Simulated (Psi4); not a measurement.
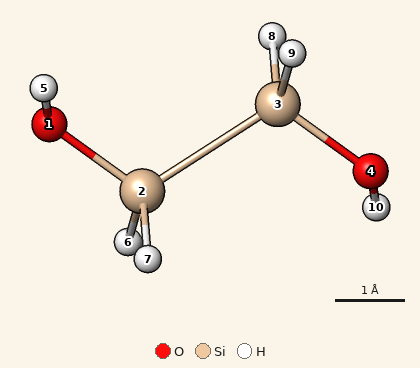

Fig. 1: The input geometry (ball-and-stick view, seen at a tilt; atoms are numbered from 1 in the order of the input). Bond lengths as drawn: H–O 0.96 Å, H–Si 1.49 to 1.50 Å, O–Si 1.69 Å and Si–Si 2.36 Å.

## Run report: Si$_{2}$H$_{6}$O$_{2}$ (charge −1), single-point calculation

Si$_{2}$H$_{6}$O$_{2}$, charge −1, multiplicity 2, computed with PBE0/def2-SVPD, UKS (Psi4 1.11).

The geometry was optimised with PBE0/def2-SVPD.

### Input file (calc.in)
```
memory 1600 MB

molecule system {
  -1 2
  O     -1.035708     1.905002     1.035343
  Si     0.122647     0.681378     0.964779
  Si    -0.157351    -0.669316    -0.952335
  O      1.000318    -1.893639    -1.022067
  H     -1.033934     2.567058     0.340792
  H     -0.085059    -0.117012     2.208994
  H      1.508388     1.251151     0.991564
  H     -1.543434    -1.238241    -0.979498
  H      0.051363     0.128553    -2.196705
  H      0.998230    -2.555157    -0.327003
  symmetry c1
}

set reference uks

energy_value = energy("pbe0/def2-SVPD")
```

Launch command:
```bash
psi4 calc.in calc.out -n 1
```

### What the program printed
```
Psi4 1.11 release

   => Loading Basis Set <=

    Name: DEF2-SVPD
    Role: ORBITAL
    Keyword: BASIS

         ---------------------------------------------------------
                                   SCF
                              UKS Reference
                        1 Threads,   1525 MiB Core
         ---------------------------------------------------------

  ==> Geometry <==

    Molecular point group: c1
    Full point group: C1

    Geometry (in Angstrom), charge = -1, multiplicity = 2:

       Center              X                  Y                   Z               Mass
    ------------   -----------------  -----------------  -----------------  -----------------
         O           -1.018235678169     1.899088172808     1.028970707120    15.994914619570
         SI           0.140119321831     0.675464172808     0.958406707120    27.976926534650
         SI          -0.139878678169    -0.675229827192    -0.958707292880    27.976926534650
         O            1.017790321831    -1.899552827192    -1.028439292880    15.994914619570
         H           -1.016461678169     2.561144172808     0.334419707120     1.007825032230
         H           -0.067586678169    -0.122925827192     2.202621707120     1.007825032230
         H            1.525860321831     1.245237172808     0.985191707120     1.007825032230
         H           -1.525961678169    -1.244154827192    -0.985870292880     1.007825032230
         H            0.068835321831     0.122639172808    -2.203077292880     1.007825032230
         H            1.015702321831    -2.561070827192    -0.333375292880     1.007825032230

  Running in c1 symmetry.

  Rotational constants: A =      0.38325  B =      0.06521  C =      0.05841 [cm^-1]
  Rotational constants: A =  11489.47814  B =   1954.82286  C =   1751.15388 [MHz]
  Nuclear repulsion =  219.902188912219941

  Charge       = -1
  Multiplicity = 2
  Electrons    = 51
  Nalpha       = 26
  Nbeta        = 25

  ==> Algorithm <==

  SCF Algorithm Type is DF.
  DIIS enabled.
  MOM disabled.
  Fractional occupation disabled.
  Guess Type is SAD.
  Energy threshold   = 1.00e-06
  Density threshold  = 1.00e-06
  Integral threshold = 1.00e-12

  ==> Primary Basis <==

  Basis Set: DEF2-SVPD
    Blend: DEF2-SVPD
    Number of shells: 62
    Number of basis functions: 142
    Number of Cartesian functions: 150
    Spherical Harmonics?: true
    Max angular momentum: 2

  ==> DFT Potential <==

   => LibXC <=

    Version 7.1.2

   => Composite Functional: PBE0 <=

    PBE0 Hyb-GGA Exchange-Correlation Functional

    Deriv               =              1
    GGA                 =           TRUE
    Meta                =          FALSE

    Exchange Hybrid     =           TRUE
    MP2 Hybrid          =          FALSE

   => Exchange Functionals <=

    0.7500   Perdew, Burke & Ernzerhof

   => Exact (HF) Exchange <=

    0.2500               HF

   => Correlation Functionals <=

    1.0000   Perdew, Burke & Ernzerhof

   => LibXC Density Thresholds  <==

    XC_HYB_GGA_XC_PBEH:  1.00E-15

   => Molecular Quadrature <=

    Radial Scheme          =       TREUTLER
    Pruning Scheme         =           NONE
    Nuclear Scheme         =       TREUTLER

    Blocking Scheme        =         OCTREE
    BS radius alpha        =              1
    Pruning alpha          =              1
    Radial Points          =             75
    Spherical Points       =            302
    Total Points           =         217089
    Total Blocks           =           1661
    Max Points             =            256
    Max Functions          =            139
    Weights Tolerance      =       1.00E-15

   => Loading Basis Set <=

    Name: (DEF2-SVPD AUX)
    Role: JKFIT
    Keyword: DF_BASIS_SCF

  ==> Integral Setup <==

  DFHelper Memory: AOs need 0.082 GiB; user supplied 0.390 GiB.
  SCF_SUBTYPE=INCORE selected. In-core MEM_DF algorithm will be used.
  Using in-core AOs.

  ==> MemDFJK: Density-Fitted J/K Matrices <==

    J tasked:                   Yes
    K tasked:                   Yes
    wK tasked:                   No
    Memory [MiB]:               399
    Algorithm:                 Core
    Schwarz Cutoff:           1E-12
    Mask sparsity (%):       2.3805
    Fitting Condition:        1E-10

   => Auxiliary Basis Set <=

  Basis Set: (DEF2-SVPD AUX)
    Blend: DEF2-UNIVERSAL-JKFIT
    Number of shells: 162
    Number of basis functions: 518
    Number of Cartesian functions: 616
    Spherical Harmonics?: true
    Max angular momentum: 4

  Cached 100.0% of DFT collocation blocks in 0.728 [GiB].

  Minimum eigenvalue in the overlap matrix is 3.7248139158E-04.
  Reciprocal condition number of the overlap matrix is 4.4316977490E-05.
    Using symmetric orthogonalization.

  ==> Pre-Iterations <==

  SCF Guess: Superposition of Atomic Densities via on-the-fly atomic UHF (no occupation information).

   -------------------------
    Irrep   Nso     Nmo
   -------------------------
     A        142     142
   -------------------------
    Total     142     142
   -------------------------

  ==> Iterations <==

                           Total Energy        Delta E     RMS |[F,P]|

   @DF-UKS iter SAD:  -731.73313767137927   -7.31733e+02   0.00000e+00
   @DF-UKS iter   1:  -731.98488091976014   -2.51743e-01   6.79683e-03 ADIIS/DIIS
   @DF-UKS iter   2:  -731.02954452820154    9.55336e-01   1.25070e-02 ADIIS/DIIS
   @DF-UKS iter   3:  -732.39404741324836   -1.36450e+00   6.88258e-04 ADIIS/DIIS
   @DF-UKS iter   4:  -732.39776864077135   -3.72123e-03   4.69715e-04 ADIIS/DIIS
   @DF-UKS iter   5:  -732.40079503609331   -3.02640e-03   6.12840e-05 DIIS
   @DF-UKS iter   6:  -732.40085565655750   -6.06205e-05   1.50657e-05 DIIS
   @DF-UKS iter   7:  -732.40086353718709   -7.88063e-06   4.33109e-06 DIIS
   @DF-UKS iter   8:  -732.40086451515492   -9.77968e-07   1.20244e-06 DIIS
   @DF-UKS iter   9:  -732.40086458459552   -6.94406e-08   7.24042e-07 DIIS
  Energy and wave function converged.

  ==> Post-Iterations <==

   Electrons on quadrature grid:
      Nalpha   =   25.9999250240 ; deviation = -7.498e-05
      Nbeta    =   24.9999866052 ; deviation = -1.339e-05
      Ntotal   =   50.9999116291 ; deviation = -8.837e-05

   @Spin Contamination Metric:   1.809963972E-03
   @S^2 Expected:                7.500000000E-01
   @S^2 Observed:                7.518099640E-01
   @S   Expected:                5.000000000E-01
   @S   Observed:                5.000000000E-01

    Orbital Energies [Eh]
    ---------------------

    Alpha Occupied:

       1A    -66.091003     2A    -66.090986     3A    -19.045449
       4A    -19.045417     5A     -5.173701     6A     -5.173640
       7A     -3.512572     8A     -3.512565     9A     -3.511106
      10A     -3.511069    11A     -3.510532    12A     -3.510072
      13A     -0.844016    14A     -0.843517    15A     -0.421705
      16A     -0.397368    17A     -0.320424    18A     -0.288939
      19A     -0.234328    20A     -0.220559    21A     -0.211154
      22A     -0.201132    23A     -0.164682    24A     -0.162899
      25A     -0.098830    26A      0.070545

    Alpha Virtual:

      27A      0.137077    28A      0.167971    29A      0.183633
      30A      0.189853    31A      0.193490    32A      0.195006
      33A      0.210166    34A      0.221356    35A      0.227795
      36A      0.233377    37A      0.249940    38A      0.267668
      39A      0.284424    40A      0.287921    41A      0.295571
      42A      0.303643    43A      0.305613    44A      0.323387
      45A      0.331753    46A      0.359687    47A      0.364667
      48A      0.381201    49A      0.384664    50A      0.387553
      51A      0.398801    52A      0.405920    53A      0.420592
      54A      0.424078    55A      0.440635    56A      0.456297
      57A      0.461489    58A      0.470059    59A      0.480924
      60A      0.485423    61A      0.487664    62A      0.518365
      63A      0.526485    64A      0.530425    65A      0.540294
      66A      0.548690    67A      0.554079    68A      0.579463
      69A      0.584818    70A      0.604149    71A      0.617993
      72A      0.618725    73A      0.644330    74A      0.646266
      75A      0.649559    76A      0.684153    77A      0.714304
      78A      0.717767    79A      0.738400    80A      0.738590
      81A      0.758234    82A      0.801329    83A      0.813941
      84A      0.818222    85A      0.826881    86A      0.850190
      87A      0.885660    88A      0.887575    89A      0.920388
      90A      0.927877    91A      0.949759    92A      0.962439
      93A      0.970979    94A      0.981046    95A      1.034444
      96A      1.049309    97A      1.054275    98A      1.083026
      99A      1.119813   100A      1.177395   101A      1.189609
     102A      1.199205   103A      1.268204   104A      1.286284
     105A      1.328926   106A      1.343315   107A      1.470013
     108A      1.519676   109A      1.551113   110A      1.562608
     111A      1.787351   112A      1.790692   113A      1.864483
     114A      1.867969   115A      1.882180   116A      1.906172
     117A      1.974753   118A      1.987963   119A      1.990024
     120A      2.029408   121A      2.051214   122A      2.063464
     123A      2.070577   124A      2.097606   125A      2.196500
     126A      2.236976   127A      2.269820   128A      2.312866
     129A      2.450387   130A      2.453620   131A      2.499166
     132A      2.504816   133A      3.046514   134A      3.049556
     135A      3.117687   136A      3.123318   137A      3.212536
     138A      3.224641   139A      3.329639   140A      3.351548
     141A      4.054467   142A      4.060714

    Beta Occupied:

       1A    -66.090743     2A    -66.090725     3A    -19.043483
       4A    -19.043451     5A     -5.173354     6A     -5.173296
       7A     -3.511468     8A     -3.511451     9A     -3.510870
      10A     -3.510836    11A     -3.510404    12A     -3.509930
      13A     -0.839183    14A     -0.838709    15A     -0.416742
      16A     -0.394369    17A     -0.314577    18A     -0.284768
      19A     -0.228885    20A     -0.216260    21A     -0.207688
      22A     -0.198548    23A     -0.162969    24A     -0.160981
      25A     -0.094277

    Beta Virtual:

      26A      0.131927    27A      0.153381    28A      0.174588
      29A      0.189921    30A      0.197345    31A      0.207923
      32A      0.210867    33A      0.223769    34A      0.230192
      35A      0.236505    36A      0.237911    37A      0.254197
      38A      0.275045    39A      0.293913    40A      0.297456
      41A      0.305482    42A      0.312162    43A      0.314578
      44A      0.329297    45A      0.341910    46A      0.366538
      47A      0.372601    48A      0.385006    49A      0.391459
      50A      0.397210    51A      0.405057    52A      0.409356
      53A      0.429614    54A      0.432613    55A      0.448311
      56A      0.463813    57A      0.468248    58A      0.474880
      59A      0.488956    60A      0.494429    61A      0.495082
      62A      0.527660    63A      0.532044    64A      0.540138
      65A      0.548120    66A      0.557350    67A      0.562870
      68A      0.584208    69A      0.594015    70A      0.608327
      71A      0.624438    72A      0.625945    73A      0.649044
      74A      0.651964    75A      0.654983    76A      0.690369
      77A      0.719714    78A      0.725250    79A      0.743138
      80A      0.743740    81A      0.764016    82A      0.805546
      83A      0.820919    84A      0.822917    85A      0.831987
      86A      0.855464    87A      0.890020    88A      0.895016
      89A      0.924798    90A      0.932886    91A      0.954951
      92A      0.968636    93A      0.977964    94A      0.987132
      95A      1.041847    96A      1.055687    97A      1.065234
      98A      1.092571    99A      1.125797   100A      1.181651
     101A      1.194589   102A      1.204785   103A      1.272591
     104A      1.289492   105A      1.332855   106A      1.348242
     107A      1.473065   108A      1.522685   109A      1.553937
     110A      1.565188   111A      1.790327   112A      1.794005
     113A      1.867482   114A      1.868150   115A      1.882784
     116A      1.910259   117A      1.978226   118A      1.991547
     119A      1.992089   120A      2.031284   121A      2.054435
     122A      2.066007   123A      2.071741   124A      2.099658
     125A      2.200836   126A      2.241273   127A      2.270216
     128A      2.313391   129A      2.452478   130A      2.455320
     131A      2.504415   132A      2.510447   133A      3.049259
     134A      3.052476   135A      3.121159   136A      3.126859
     137A      3.214787   138A      3.226824   139A      3.332186
     140A      3.353952   141A      4.057914   142A      4.064146

    Final Occupation by Irrep:
              A
    DOCC [    25 ]
    SOCC [     1 ]
    NA   [    26 ]
    NB   [    25 ]

  @DF-UKS Final Energy:  -732.40086458459552

   => Energetics <=

    Nuclear Repulsion Energy =            219.9021889122199411
    One-Electron Energy =               -1459.7825039489623578
    Two-Electron Energy =                 553.6432254250316873
    DFT Exchange-Correlation Energy =     -46.1637749728848590
    Empirical Dispersion Energy =           0.0000000000000000
    VV10 Nonlocal Energy =                  0.0000000000000000
    Total Energy =                       -732.4008645845955243

  UHF NO Occupations:
  HONO-2 :   24  A 1.9997777
  HONO-1 :   25  A 1.9995695
  HONO-0 :   26  A 1.0000000
  LUNO+0 :   27  A 0.0004305
  LUNO+1 :   28  A 0.0002223
  LUNO+2 :   29  A 0.0000804
  LUNO+3 :   30  A 0.0000495

Computation Completed

Properties will be evaluated at   0.000000,   0.000000,   0.000000 [a0]

Properties computed using the SCF density matrix

 Multipole Moments:

 ------------------------------------------------------------------------------------
     Multipole            Electronic (a.u.)      Nuclear  (a.u.)        Total (a.u.)
 ------------------------------------------------------------------------------------

 L = 1.  Multiply by 2.5417464519 to convert [e a0] to [Debye]
 Dipole X            :         -0.0000672            0.0003668            0.0002996
 Dipole Y            :         -0.0014815            0.0008176           -0.0006640
 Dipole Z            :          0.0003073           -0.0000881            0.0002192
 Magnitude           :                                                    0.0007607

 ------------------------------------------------------------------------------------

	total time  =         13 seconds =       0.22 minutes

    Psi4 run time: 0:00:12.53
```

### Summary

```tsv
quantity	value
outcome	converged
total energy	−732.400865 hartree
basis functions	142
⟨S²⟩	0.752
hardware	1 thread of Intel Xeon (Granite Rapids), 64 GiB of memory available, shared host
wall time	14 s
peak memory	1 GiB
```

Further notes kept with the run: unbound anion.
